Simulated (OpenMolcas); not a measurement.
# Run report: SiNH4, excited-state calculation (part 1 of 2)

The run: excited-state calculation of SiNH4, multiplicity 2. Method and program: CASPT2/ANO-S-VDZP (OpenMolcas 26.06).

Some settings of this run were made unusual or wrong on purpose. The geometry comes from this level: PBE0-D4/def2-TZVP.

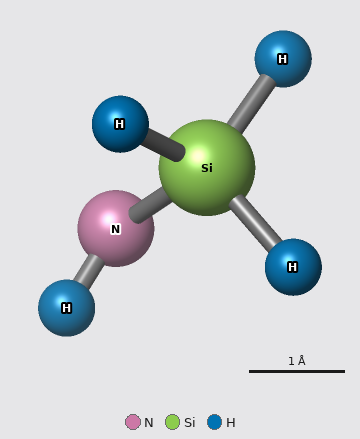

The structure (ball-and-stick view, seen at a tilt). Bond lengths as drawn: H–N 1.02 Å, H–Si 1.48 to 1.49 Å and N–Si 1.75 Å.

### Input file
```
&GATEWAY
 Coord
 6
 angstrom
 N        0.592100      -0.835200       0.909500
 Si      -0.203700       0.347600      -0.110000
 H        0.922800      -1.640700       0.372700
 H       -1.310600      -0.282300      -0.885500
 H        0.789500       0.911800      -1.068900
 H       -0.748100       1.434800       0.736200
 Basis=ANO-S-VDZP
 Group=NoSym
 RICD

&SEWARD

&RASSCF
 FileOrb=$CurrDir/step2.RasOrb
 Spin=2
 Nactel=3 0 0
 Inactive=11
 Ras2=3
 CIRoot=3 3 1
 OrbListing=Nothing

&CASPT2
 Multistate=all
 IPEA=3
```

Launch command:
```bash
export MOLCAS_MEM=1860
pymolcas step14.inp > step14.log
```

### Log
```
--- Start Module: gateway ---

                                              &GATEWAY

                       available to each process: 1.9 GB of memory, 1 thread

++    Symmetry information:
      ---------------------

                    Character Table for C1

                             E
                    a        1  x, y, xy, Rz, z, xz, Ry, yz, Rx, I
--

++    Basis set information:
      ----------------------

      Basis set label: N.ANO-S...3S2P1D.

      Electronic valence basis set:
      ------------------
      Associated Effective Charge   7.000000 au
      Associated Actual Charge      7.000000 au
      Nuclear Model: Point charge

      Shell  nPrim  nBasis  Cartesian Spherical Contaminant
         s      10       3        X
         p       6       2        X
         d       3       1                 X

      Basis set label: SI.ANO-S...4S3P1D.

      Electronic valence basis set:
      ------------------
      Associated Effective Charge  14.000000 au
      Associated Actual Charge     14.000000 au
      Nuclear Model: Point charge

      Shell  nPrim  nBasis  Cartesian Spherical Contaminant
         s      13       4        X
         p      10       3        X
         d       4       1                 X

      Basis set label: H.ANO-S...2S1P.

      Electronic valence basis set:
      ------------------
      Associated Effective Charge   1.000000 au
      Associated Actual Charge      1.000000 au
      Nuclear Model: Point charge

      Shell  nPrim  nBasis  Cartesian Spherical Contaminant
         s       7       2        X
         p       3       1        X
--

++    Molecular structure info:
      -------------------------

                    ************************************************
                    **** Cartesian Coordinates / bohr, angstrom ****
                    ************************************************

     Center  Label                x              y              z                     x              y              z
        1      N1               1.118907      -1.578299       1.718706              0.592100      -0.835200       0.909500
        2      SI2             -0.384937       0.656869      -0.207870             -0.203700       0.347600      -0.110000
        3      H3               1.743839      -3.100474       0.704301              0.922800      -1.640700       0.372700
        4      H4              -2.476675      -0.533470      -1.673352             -1.310600      -0.282300      -0.885500
        5      H5               1.491939       1.723052      -2.019928              0.789500       0.911800      -1.068900
        6      H6              -1.413704       2.711379       1.391216             -0.748100       1.434800       0.736200

                    ***************************************
                    *    InterNuclear Distances / bohr    *
                    ***************************************

               1 N1            2 SI2           3 H3            4 H4            5 H5            6 H6
    1 N1       0.000000
    2 SI2      3.311981        0.000000
    3 H3       1.933022        4.413770        0.000000
    4 H4       5.052320        2.817785        5.482288        0.000000
    5 H5       5.001546        2.818327        5.545384        4.578417        0.000000
    6 H6       4.992265        2.799366        6.649779        4.588086        4.588623        0.000000

                    *******************************************
                    *    InterNuclear Distances / angstrom    *
                    *******************************************

               1 N1            2 SI2           3 H3            4 H4            5 H5            6 H6
    1 N1       0.000000
    2 SI2      1.752625        0.000000
    3 H3       1.022911        2.335667        0.000000
    4 H4       2.673573        1.491108        2.901102        0.000000
    5 H5       2.646704        1.491394        2.934491        2.422794        0.000000
    6 H6       2.641793        1.481361        3.518912        2.427911        2.428195        0.000000

                    **************************************
                    *    Valence Bond Angles / degree    *
                    **************************************
                          Atom centers                 Phi
                      4 H4       2 SI2      5 H5       108.65
                      4 H4       2 SI2      6 H6       109.53
                      5 H5       2 SI2      6 H6       109.53
--

            Nuclear Potential Energy             56.67442510 au

--- Stop Module: gateway /rc=_RC_ALL_IS_WELL_ ---

--- Start Module: seward ---

                                              &SEWARD

                       available to each process: 1.9 GB of memory, 1 thread

               SEWARD will generate:
                  Multipole Moment integrals up to order  2
                  Kinetic Energy integrals
                  Nuclear Attraction integrals (point charge)
                  One-Electron Hamiltonian integrals
                  Velocity integrals
                  Orbital angular momentum around (  0.0921  -0.0634   0.3617 )
                  Velocity quadrupole around (  0.0921  -0.0634   0.3617 )
                  RI decomposed two-electron repulsion integrals stored Cholesky style
                   - acCD auxiliary basis
                   - CD Threshold:   1.00E-04

                   Integrals are discarded if absolute value <: 1.00E-14
                   Integral cutoff threshold is set to       <: 1.00E-16

            Nuclear Potential Energy             56.67442510 au

      Basis set specifications :
      Symmetry species         a
      Basis functions           52

--- Stop Module: seward /rc=_RC_ALL_IS_WELL_ ---

--- Start Module: rasscf ---

                                              &RASSCF

                       available to each process: 1.9 GB of memory, 1 thread

      Header of the ONEINT file:
      --------------------------

      OrdInt status: non-squared

      Cartesian coordinates in angstrom:
      -----------------------------------------------------
      No.  Label        X            Y            Z
      -----------------------------------------------------
       1   N1         0.59210000  -0.83520000   0.90950000
       2   SI2       -0.20370000   0.34760000  -0.11000000
       3   H3         0.92280000  -1.64070000   0.37270000
       4   H4        -1.31060000  -0.28230000  -0.88550000
       5   H5         0.78950000   0.91180000  -1.06890000
       6   H6        -0.74810000   1.43480000   0.73620000
      -----------------------------------------------------
      Nuclear repulsion energy =   56.67442510

++    Wave function specifications:
      -----------------------------

      Number of closed shell electrons          22
      Number of electrons in active shells       3
      Max number of holes in RAS1 space          0
      Max nr of electrons in RAS3 space          0
      Number of inactive orbitals               11
      Number of active orbitals                  3
      Number of secondary orbitals              38
      Spin quantum number                      0.5
      State symmetry                             1
--

++    Orbital specifications:
      -----------------------

      Symmetry species                           1
                                                 a
      Frozen orbitals                            0
      Inactive orbitals                         11
      Active orbitals                            3
      RAS1 orbitals                              0
      RAS2 orbitals                              3
      RAS3 orbitals                              0
      Secondary orbitals                        38
      Deleted orbitals                           0
      Number of basis functions                 52
--

++    CI expansion specifications:
      ----------------------------

      Number of CSFs                             8
      Number of determinants                     9
      Number of root(s) required                 3
      Root chosen for geometry opt.              3
      CI roots used                              1     2     3
      weights                                0.333 0.333 0.333
      highest root included in the CI            3
      max. size of the explicit Hamiltonian      8
--

++    Optimization specifications:
      ----------------------------

      RASSCF algorithm: LK RI/DF
      Maximum number of macro iterations       200
      Maximum number of SX iterations          100
      Threshold for RASSCF energy            1.000E-08
      Threshold for max MO rotation          1.000E-01
      Threshold for max BLB element          1.000E-04
      Level shift parameter                  5.000E-01
      Make Quasi-Newton update
--

      The MO-coefficients are taken from the file:
      step2.RasOrb
      Title: RASSCF average (pseudo-natural) orbitals

      Total molecular charge    0.00

      ************************************************************************************************************************
      *                                            Wave function control section                                             *
      ************************************************************************************************************************

                                         RASSCF iterations: Energy and convergence statistics
                                         ----------------------------------------------------

          iter iter root      energy       change     param      element    value   shift minimum  type update hh:mm:ss
 Nr of preliminary CI iterations:   1
        1   1    3    0  -345.56740885    0.00E+00   1.46E-05    2  31 1 -5.06E-06   0.37   0.00    SX    NO    0:00:00
        2   1    3    0  -345.56740885   -4.37E-10   1.02E-05   14  23 1  2.83E-06   0.37   0.00    SX    NO    0:00:00
        3   1    3    0  -345.56740885   -1.93E-10   7.12E-06   14  23 1  1.99E-06   0.37   0.00    SX    NO    0:00:00
        4   1    2    0  -345.56740885   -1.05E-10   5.61E-06   14  23 1  1.39E-06   0.37   0.00    SX    NO    0:00:00
      Convergence after  4 iterations
        5   1    2    0  -345.56740885   -5.95E-11   5.61E-06   14  23 1  9.81E-07   0.37   0.00    SX    NO    0:00:00

      ************************************************************************************************************************
                                                      Wave function printout:
                       occupation of active orbitals, and spin coupling of open shells (u,d: Spin up or down)
      ************************************************************************************************************************

      Note: transformation to natural orbitals
      has been made, which may change the order of the CSFs.

      printout of CI-coefficients larger than  0.05 for root  1
      energy=    -345.675016
      conf/sym  111     Coeff  Weight
             1  2u0   0.99966 0.99932

      printout of CI-coefficients larger than  0.05 for root  2
      energy=    -345.637989
      conf/sym  111     Coeff  Weight
             2  u20  -0.99987 0.99975

      printout of CI-coefficients larger than  0.05 for root  3
      energy=    -345.389221
      conf/sym  111     Coeff  Weight
             3  20u   0.97433 0.94932
             5  02u  -0.21756 0.04733

      Natural orbitals and occupation numbers for root  1
      sym 1:   1.999571   1.000000   0.000429

      Natural orbitals and occupation numbers for root  2
      sym 1:   1.000019   1.999542   0.000439

      Natural orbitals and occupation numbers for root  3
      sym 1:   1.903267   0.096758   0.999975

      ************************************************************************************************************************
      *                                                    Final results                                                     *
      ************************************************************************************************************************

++    Final optimization conditions:
      ------------------------------

      Average CI energy                            -345.56740885
      RASSCF energy for state  3                   -345.38922136
      Super-CI energy                                -0.00000000
      RASSCF energy change                           -0.00000000
      Max change in MO coefficients              -1.515E-05
      Max non-diagonal density matrix element     5.608E-06
      Maximum BLB matrix element                  9.809E-07
      (orbital pair  14,  23 in symmetry   1)
      Norm of electronic gradient            2.299E-01
--

      Final state energy(ies):
      ------------------------

::    RASSCF root number  1 Total energy:   -345.67501634
::    RASSCF root number  2 Total energy:   -345.63798885
::    RASSCF root number  3 Total energy:   -345.38922136
      Von Neumann Entropy (Root   1) =  0.50292

      Mulliken population analysis for root number:  1
      -----------------------------------------------

++    Molecular charges:
      ------------------

      Mulliken charges per centre
      ---------------------------

                N1      SI2     H3      H4      H5      H6
      Total    7.4231 13.6357  0.8004  1.0442  1.0426  1.0540

      N-E     -0.4231  0.3643  0.1996 -0.0442 -0.0426 -0.0540

      Total electronic charge=   25.000000

      Total            charge=   -0.000000
--

      Expectation values of various properties for root number:  1
      -----------------------------------------------------------

++    Molecular properties:
      ---------------------

      Charge (e):
                      =   -0.0000
      Dipole Moment (debye):
      Origin of the operator (angstrom)=    0.0488   -0.0335    0.1914
                   X= -2.9974E-01               Y= -1.1294E-01               Z= -1.9472E+00           Total=  1.9734E+00
      Quadrupole Moment (debye*angstrom):
      Origin of the operator (angstrom)=    0.0488   -0.0335    0.1914
                  XX= -2.1368E+01              XY= -8.7022E-01              XZ= -1.1897E+00              YY= -1.9447E+01
                  YZ=  1.4126E+00              ZZ= -2.4073E+01
      In traceless form (debye*angstrom)
                  XX=  3.9209E-01              XY= -1.3053E+00              XZ= -1.7846E+00              YY=  3.2732E+00
                  YZ=  2.1189E+00              ZZ= -3.6652E+00
--

      Mulliken spin population analysis for root number:  1
      ---------------------------------------------------

++    Molecular charges:
      ------------------

      Mulliken spin population per centre
      ---------------------------

                N1      SI2     H3      H4      H5      H6
      Total    0.8914  0.0570  0.0179  0.0148  0.0189  0.0001

      Total electronic spin=    1.000000
--

      LoProp population analysis for root number:  1
      -----------------------------------------------

++    LoProp analysis:
      ----------------

++    Static properties:
      ------------------

      LoProp Charges per center

                   N1       SI2      H3       H4       H5       H6
      Nuclear      7.0000  14.0000   1.0000   1.0000   1.0000   1.0000
      Electronic  -7.6934 -13.1880  -0.7282  -1.1294  -1.1267  -1.1343

      Total       -0.6934   0.8120   0.2718  -0.1294  -0.1267  -0.1343
--

      Natural Bond Order analysis for root number:  1

++    Natural Bond Order analysis
      ---------------------------
      Based on LoProp computed density
      -------------------------------------------------------------------------------------
      Atom A       Atom B       Bond Order
        SI2          H6             0.779
      -------------------------------------------------------------------------------------
      NBO located      1.559 electrons involved in    1 bonds.
      NBO located      0.998 non-bonded electrons on atom N1
      NBO located      0.973 non-bonded electrons on atom SI2
      NBO located      0.997 non-bonded electrons on atom SI2
      NBO located      0.999 non-bonded electrons on atom SI2
      NBO located      1.000 non-bonded electrons on atom SI2
      NBO located      1.000 non-bonded electrons on atom SI2
      The remaining    6.874 electrons are to be considered as diffuse
--

--

      Von Neumann Entropy (Root   2) =  0.50299

      Mulliken population analysis for root number:  2
      -----------------------------------------------

++    Molecular charges:
      ------------------

      Mulliken charges per centre
      ---------------------------

                N1      SI2     H3      H4      H5      H6
      Total    7.4329 13.6125  0.7917  1.0525  1.0563  1.0541
```

The OpenMolcas run behind this (6 atoms in its input) needed 3.9 s on one thread of Arm Neoverse V1. The host was shared with other jobs, which can slow a run.
